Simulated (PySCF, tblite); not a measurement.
**C2H9GeNSi2: geometry, infrared bands and NMR shifts**

Wanted: the infrared bands and NMR shifts of C2H9GeNSi2 (`N#C[C]([SiH3])([SiH3])[GeH3]`), by calculation.

Programs: tblite 0.8.0 and PySCF 2.14.0, with density-fitted response routines of our own. Each step states its level of theory. These are calculated values for one molecule in the gas phase, unless marked as measured. Atoms are numbered from 0 throughout.

**1. Starting geometry**

15 atoms, charge 0, multiplicity 1; geometry from: force field or distance geometry start.

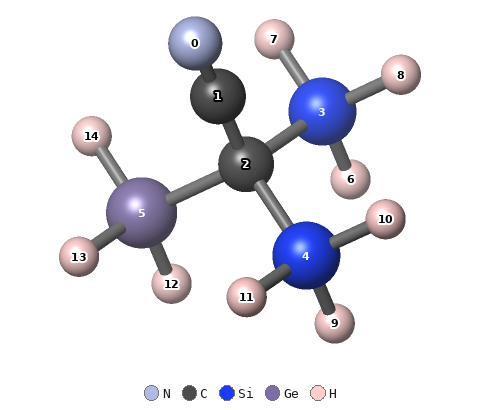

The starting geometry (nitrogen light blue, carbon dark grey, silicon blue, germanium purple, hydrogen pink), atoms numbered.

**2. Geometry optimisation with GFN2-xTB**

Job settings and geometry (Å):

```
{"job": {"kind": "relax", "xc": "GFN2-xTB", "basis": "xTB"}, "charge": 0, "multiplicity": 1}
N      0.001300     0.601000     2.891300
C     -0.003600     0.380300     1.747600
C      0.021000     0.083000     0.325300
Si    -0.737600     1.529400    -0.619400
Si     1.769300    -0.181800    -0.242300
Ge    -1.034100    -1.520500    -0.025500
H     -0.728300     1.232400    -2.055800
H     -2.115900     1.733800    -0.159000
H      0.052100     2.736300    -0.353300
H      1.775600    -0.475000    -1.686200
H      2.559100     1.030400     0.006100
H      2.354300    -1.315300     0.483800
H     -1.022000    -1.823000    -1.532600
H     -0.403800    -2.712500     0.746500
H     -2.491900    -1.290600     0.451600
```

Launch:

```
$ OMP_NUM_THREADS=1 python probes_run.py task.json out
```

One launch serves the whole session: the jobs run in the order shown.

Output:

```text
step      E/eV     max force
  0    -465.82982    2.198
  1    -465.86999    4.364
  2    -465.92823    1.468
  3    -465.95261    0.330
  4    -465.96269    0.293
  5    -465.97688    0.555
  6    -465.98158    0.354
  7    -465.98718    0.142
  8    -465.98934    0.162
  9    -465.99155    0.160
 10    -465.99305    0.162
 11    -465.99427    0.103
 12    -465.99522    0.118
 13    -465.99614    0.108
 14    -465.99694    0.089
 15    -465.99759    0.080
 16    -465.99813    0.077
 17    -465.99863    0.080
 18    -465.99908    0.063
 19    -465.99934    0.034
 20    -465.99948    0.032
 21    -465.99963    0.034
 22    -465.99989    0.056
 23    -466.00034    0.084
 24    -466.00088    0.081
 25    -466.00125    0.041
 26    -466.00141    0.030
 27    -466.00149    0.024
 28    -466.00160    0.035
 29    -466.00174    0.034
 30    -466.00185    0.023
 31    -466.00191    0.018
 32    -466.00194    0.012
 33    -466.00196    0.011
 34    -466.00197    0.006
```

Relaxation path: (not every step is listed)

| step | energy from step 0 (eV) | largest force (eV/Å) |
| --- | --- | --- |
| 0 | 0.0000 | 2.1978 |
| 1 | -0.0402 | 4.3643 |
| 2 | -0.0984 | 1.4683 |
| 3 | -0.1228 | 0.3295 |
| 4 | -0.1329 | 0.2935 |
| 5 | -0.1471 | 0.5546 |
| 6 | -0.1518 | 0.3545 |
| 7 | -0.1574 | 0.1422 |
| 8 | -0.1595 | 0.1616 |
| 10 | -0.1632 | 0.1616 |
| 12 | -0.1654 | 0.1175 |
| 14 | -0.1671 | 0.0888 |
| 16 | -0.1683 | 0.0771 |
| 18 | -0.1693 | 0.0627 |
| 20 | -0.1697 | 0.0317 |
| 22 | -0.1701 | 0.0561 |
| 24 | -0.1711 | 0.0807 |
| 26 | -0.1716 | 0.0301 |
| 28 | -0.1718 | 0.0347 |
| 29 | -0.1719 | 0.0342 |
| 30 | -0.1720 | 0.0234 |
| 31 | -0.1721 | 0.0177 |
| 32 | -0.1721 | 0.0124 |
| 33 | -0.1721 | 0.0112 |
| 34 | -0.1721 | 0.0061 |

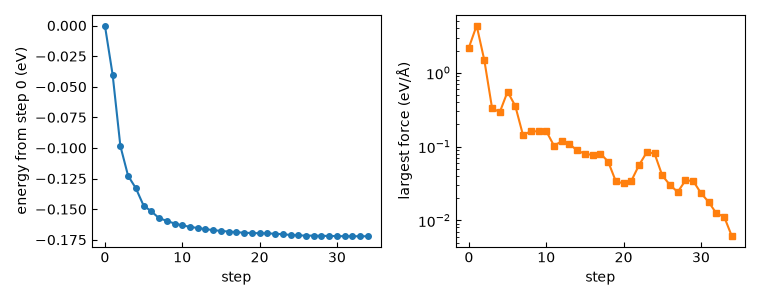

Energy and force, step by step.

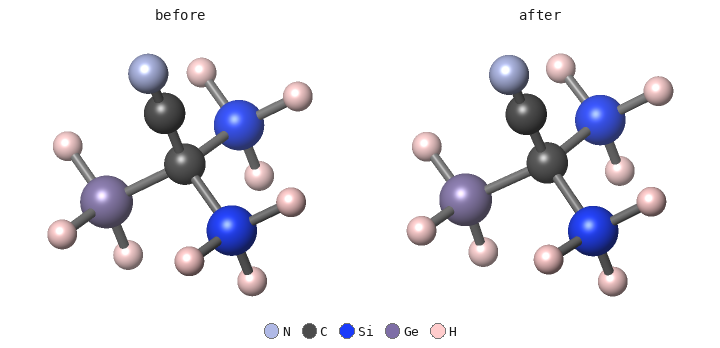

Before and after, at one scale.

Distances of close pairs at the start and the end, largest changes first:

| bond | before (Å) | after (Å) | change (Å) |
| --- | --- | --- | --- |
| C2–Si4 | 1.857 | 1.915 | +0.058 |
| Ge5–H13 | 1.554 | 1.500 | -0.054 |
| Ge5–H14 | 1.551 | 1.500 | -0.051 |
| C1–C2 | 1.453 | 1.415 | -0.038 |
| Ge5–H12 | 1.537 | 1.500 | -0.037 |
| C2–Ge5 | 1.951 | 1.988 | +0.037 |
| C2–Si3 | 1.887 | 1.914 | +0.028 |
| N0–C1 | 1.165 | 1.148 | -0.016 |

The final coordinates are the input of the step that follows.

**3. Harmonic vibrations with GFN2-xTB**

Job settings and geometry (Å):

```
{"job": {"kind": "ir", "xc": "GFN2-xTB", "basis": "xTB"}, "charge": 0, "multiplicity": 1}
N     -0.011798     0.577847     2.800767
C      0.009686     0.369307     1.671673
C      0.034991     0.112305     0.280598
Si    -0.780377     1.593386    -0.617642
Si     1.851489    -0.199093    -0.238208
Ge    -1.043170    -1.532836    -0.010462
H     -0.777144     1.284755    -2.049665
H     -2.152653     1.752508    -0.132540
H      0.005185     2.794410    -0.337894
H      1.845996    -0.501101    -1.671956
H      2.626557     1.009399     0.040156
H      2.379847    -1.334648     0.520811
H     -1.073411    -1.882612    -1.468868
H     -0.463663    -2.696124     0.737742
H     -2.455948    -1.339514     0.453576
```

Output:

```text
mode    cm-1     km/mol
  1      99.5      4.58
  2     108.3      1.66
  3     115.8      0.06
  4     123.4      0.11
  5     128.0      0.26
  6     142.5      0.65
  7     146.5      2.78
  8     168.2      0.86
  9     363.3      0.65
 10     446.4      6.17
 11     460.2      2.17
 12     484.6     25.71
 13     487.1     24.70
 14     514.5     21.62
 15     537.2     28.11
 16     544.6      8.38
 17     557.6    106.90
 18     755.3     28.92
 19     757.6     15.63
 20     767.0      9.58
 21     768.7     78.72
 22     773.1    907.47
 23     775.7    653.45
 24     784.6    239.34
 25     809.0    153.11
 26     834.9    351.93
 27     854.0    128.99
 28     869.5     38.22
 29    1101.0    118.90
 30    1942.0    126.37
 31    2038.4    392.07
 32    2038.8    382.64
 33    2245.9     27.26
 34    2258.7    273.86
 35    2260.4    400.39
 36    2264.2    355.41
 37    2277.8     18.91
 38    2290.0    597.62
 39    2354.1    395.87
```

The strongest bands and the atoms that carry them (share of the mass-weighted mode):

| cm⁻¹ | km/mol | atoms |
| --- | --- | --- |
| 773 | 907.5 | C2 33 %, H12 14 %, H14 10 %, H13 10 % |
| 776 | 653.5 | H7 18 %, H8 18 %, H11 18 %, H10 17 % |
| 2038 | 392.1 | H13 65 %, H12 25 % |
| 2039 | 382.6 | H14 59 %, H12 37 % |
| 2260 | 400.4 | H6 38 %, H7 27 %, H11 21 % |
| 2264 | 355.4 | H7 65 %, H11 18 % |
| 2290 | 597.6 | H8 57 %, H10 38 % |
| 2354 | 395.9 | C1 60 %, N0 39 % |

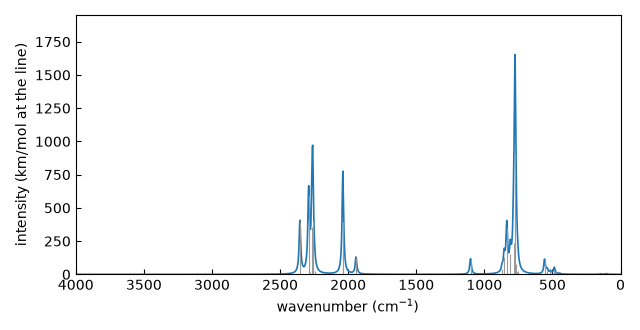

The infrared spectrum from these modes, unscaled. Lines are broadened to a width of 14 cm⁻¹ (Lorentzian).

**4. NMR shieldings: PBE0/pcSseg-1**

Settings changed since step 3:

```diff
@@ -1,2 +1,2 @@
-{"job": {"kind": "ir", "xc": "GFN2-xTB", "basis": "xTB"}, "charge": 0, "multiplicity": 1}
+{"job": {"kind": "nmr", "xc": "PBE0", "basis": "pcSseg-1"}, "charge": 0, "multiplicity": 1}
 N     -0.011798     0.577847     2.800767
```

Method: GIAO PBE0/pcSseg-1 NMR shielding, non-relativistic, gas phase.

Output:

```text
coarse grid: 57968 points
cycle   1  E = -2791.3195511996  dE = -2.536e-01  |g| = 9.441e-01  |ddm| = 3.682e+00
cycle   2  E = -2791.1630401618  dE =  1.565e-01  |g| = 1.228e+00  |ddm| = 1.555e+00
cycle   3  E = -2791.3694965501  dE = -2.065e-01  |g| = 4.162e-01  |ddm| = 1.260e+00
cycle   4  E = -2791.4052837274  dE = -3.579e-02  |g| = 7.771e-02  |ddm| = 3.267e-01
cycle   5  E = -2791.4062217133  dE = -9.380e-04  |g| = 1.375e-02  |ddm| = 7.243e-02
cycle   6  E = -2791.4062674383  dE = -4.573e-05  |g| = 4.633e-03  |ddm| = 1.820e-02
cycle   7  E = -2791.4062721716  dE = -4.733e-06  |g| = 1.012e-03  |ddm| = 4.659e-03
final grid: 118648 points
cycle   8  E = -2791.4062117488  dE =  5.465e-08  |g| = 1.288e-03  |ddm| = 3.143e-03
cycle   9  E = -2791.4062111367  dE =  6.121e-07  |g| = 2.184e-03  |ddm| = 2.719e-03
cycle  10  E = -2791.4062120474  dE = -9.107e-07  |g| = 4.764e-04  |ddm| = 1.732e-03
cycle  11  E = -2791.4062120984  dE = -5.095e-08  |g| = 5.359e-05  |ddm| = 4.250e-04
cycle  12  E = -2791.4062120990  dE = -6.157e-10  |g| = 7.384e-06  |ddm| = 6.351e-05
converged SCF energy = -2791.4062120990

GIAO shielding tensors (ppm)
atom      isotropic    diamagn.    paramagn.     s11        s22        s33       span
  0 N      -20.395     341.419    -361.813   -180.953   -179.405    299.174    480.127
  1 C       61.690     259.900    -198.210    -56.535    -54.544    296.149    352.684
  2 C      206.773     260.018     -53.245    192.259    196.068    231.993     39.733
  3 Si     407.731     879.697    -471.965    368.393    390.814    463.988     95.595
  4 Si     407.702     879.691    -471.989    368.299    390.822    463.986     95.687
  5 Ge    1516.373    2756.115   -1239.743   1408.661   1453.866   1686.590    277.928
  6 H       27.675      29.527      -1.852     24.062     25.703     33.259      9.197
  7 H       27.323      29.091      -1.768     23.332     25.930     32.705      9.373
  8 H       27.332      28.984      -1.651     23.400     25.472     33.124      9.724
  9 H       27.670      29.521      -1.852     24.059     25.697     33.253      9.193
 10 H       27.328      28.979      -1.651     23.397     25.468     33.119      9.722
 11 H       27.318      29.085      -1.768     23.328     25.925     32.699      9.371
 12 H       27.838      29.861      -2.023     21.030     23.066     39.418     18.388
 13 H       27.552      29.423      -1.870     20.736     22.936     38.986     18.250
 14 H       27.553      29.425      -1.872     20.736     22.934     38.988     18.252
```

It took 30 s on 1 thread of Arm Neoverse V1, shared host; peak memory 0.98 GiB.

The references, computed at this level on geometries of the same kind, shield at (ppm): ¹H TMS 31.72, ¹³C TMS 186.9, ²⁹Si TMS 349.2, ¹⁵N NH3 267.7, ⁷³Ge GeMe4 1331. Their shielding less the atom's gives the shift. The references are single molecules in the gas phase, so shifts against H2O, NH3, PH3, H3PO4 or CFCl3 are not on the usual liquid scales and can be off by tens of ppm. Atoms listed in one row are averaged.

| atoms | environment | σ (ppm) | δ (ppm) |
| --- | --- | --- | --- |
| C1 | nitrile carbon | 61.7 | 125.2 |
| C2 | fully substituted sp3 carbon bonded to Ge and 2 Si, α to a nitrile | 206.8 | -19.8 |
| H6, H7, H8, H9, H10, H11 | hydrogen on a silicon bonded to C | 27.44 | 4.28 |
| H12, H13, H14 | hydrogen on a germanium bonded to C | 27.65 | 4.07 |
| N0 | nitrile nitrogen | -20.4 | 288.1 |
| Si3, Si4 | silicon bonded to C, 3 H | 407.7 | -58.6 |
| Ge5 | germanium bonded to C, 3 H | 1516 | -185 |

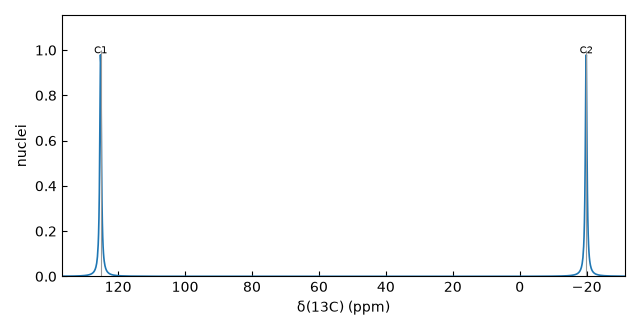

¹³C lines at the computed shifts, without couplings. Lines are broadened to a width of 0.58 ppm (Lorentzian).

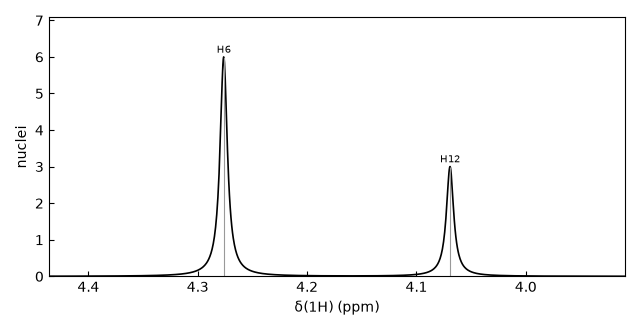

¹H lines at the computed shifts, without couplings. Lines are broadened to a width of 0.01 ppm (Lorentzian).

The run also stored atomic charges by several schemes (e):

| atoms | Mulliken | IAO | Hirshfeld | ESP fit |
| --- | --- | --- | --- | --- |
| N0 | -0.24 | -0.28 | -0.24 | -0.54 |
| C1 | 0.20 | 0.12 | 0.05 | 0.58 |
| C2 | -1.18 | -0.74 | -0.20 | -0.57 |
| Si3, Si4 | 0.57 | 0.62 | 0.32 | 0.34 |
| Ge5 | 0.29 | 0.50 | 0.32 | 0.24 |

Mulliken charges:

N0 -0.24; C1 0.20; C2 -1.18; Si3 0.57; Si4 0.57; Ge5 0.29; H6 -0.06; H7 -0.04; H8 -0.04; H9 -0.06; H10 -0.04; H11 -0.04; H12 0.02; H13 0.03; H14 0.03

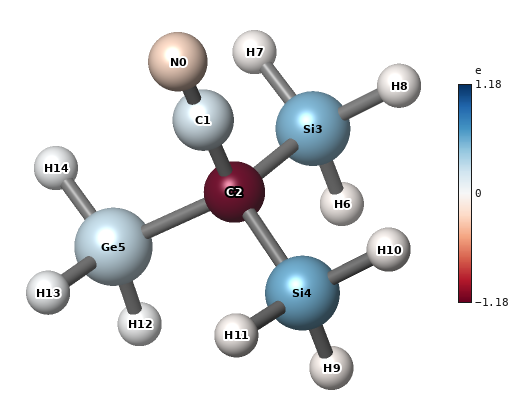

Mulliken charges, as colours on the atoms.

Mayer bond orders: N0–C1 3.02, C1–C2 0.97, C2–Si3 0.79, C2–Si4 0.79, C2–Ge5 0.80.

**5. What came out**

| quantity | value |
| --- | --- |
| strongest single infrared mode (GFN2-xTB) | 773 cm⁻¹, 907 km/mol |
| zero-point energy (GFN2-xTB) | 53.2 kcal/mol |
| ¹³C shifts against TMS (PBE0/pcSseg-1) | 125.2, -19.8 ppm |
| ¹H shifts against TMS (PBE0/pcSseg-1, means over atoms taken as alike) | 4.28, 4.07 ppm |
| ¹⁵N shifts against NH3 (PBE0/pcSseg-1) | 288.1 ppm |
| ²⁹Si shifts against TMS (PBE0/pcSseg-1, means over atoms taken as alike) | -58.6 ppm |
| ⁷³Ge shifts against GeMe4 (PBE0/pcSseg-1) | -185 ppm |

Over 34 steps the energy fell by 0.172 eV; of the close pairs, C2–Si4 changed most, 1.857 to 1.915 Å. No mode is imaginary among the 39: a minimum at this level. GFN2-xTB is a fitted tight-binding method: band positions and strengths are rough. Its intensities can rank the bands wrongly. C1 (nitrile carbon) lies farthest downfield among carbon, at 125.2 ppm; C≡N carbons fall here, among the sp2 signals but without a proton. At PBE0/pcSseg-1: The largest span, 480 ppm, is at N0, where the paramagnetic term is -362 ppm. Spin-orbit coupling is left out, which matters for shieldings and couplings at and beside the heavy atoms.
